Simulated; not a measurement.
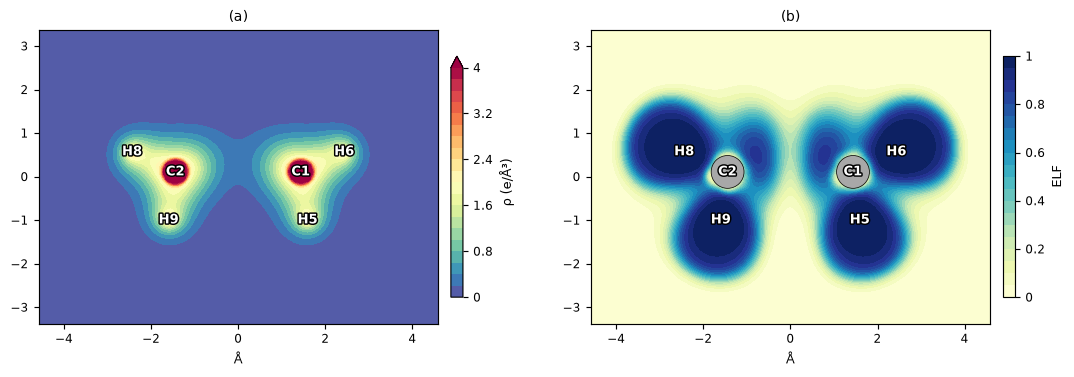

Figure. C$_{2}$H$_{5}$Al$_{2}$ (doublet). (a) total electron density; (b) electron localisation function on the plane of atoms H8, C2 and H9. Grey discs cover the atomic cores in the ELF map.

Geometry: PBE0-D3(BJ)/def2-SVP.

All numbers below come from isolated molecule in a Gaussian basis; Kohn-Sham density functional theory, functional PBE0.

```xyz
9

C    -0.8166    2.1395   -2.6129
C     0.6186   -0.3557   -2.7232
Al    1.0239    1.5213   -2.2948
Al   -1.0023    0.4137   -3.6029
H    -1.4082    1.9382   -1.6899
H    -1.1171    3.1335   -2.9732
H     2.3988    2.3041   -2.1134
H     1.3115   -1.0889   -3.1597
H     0.1821   -0.8266   -1.8122
```

**Describe what can be read from this map.**

- The section cuts through C and H sites.
- C–H (1.10 Å): ρ is about 1.9 e/Å³ halfway; the ELF climbs to about 1 towards the hydrogen, as it does in any bond to H: a covalent bond by its length.

Time and hardware: the run behind this (9 atoms in its input) needed 9.6 s (wall time) on 2 threads of Arm Neoverse V2. Launch command: `dft run input.yaml --threads 2 --pin off --max-ram 4350MiB --events-out events.jsonl --progress --plain --runs-dir runs`. The host was shared, and the program was a development build.
